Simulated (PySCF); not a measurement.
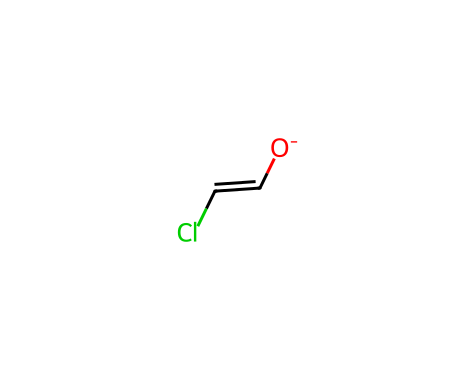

The picture comes from a calculation with PySCF.

The species has charge −1 and is a spin singlet.

**Give its SMILES.**

[O-]/C=C/Cl

**Give the formula, hydrogens included.**

C2H2ClO, charge -1.

**An optimisation with PBE0-D3(BJ)/def2-SVP gave a structure of which point group?**

Cs.

Run time: the PBE0-D3(BJ)/def2-SVP geometry optimisation behind this (6 atoms in its input) took 7.6 s of wall time on one thread (processor not recorded).
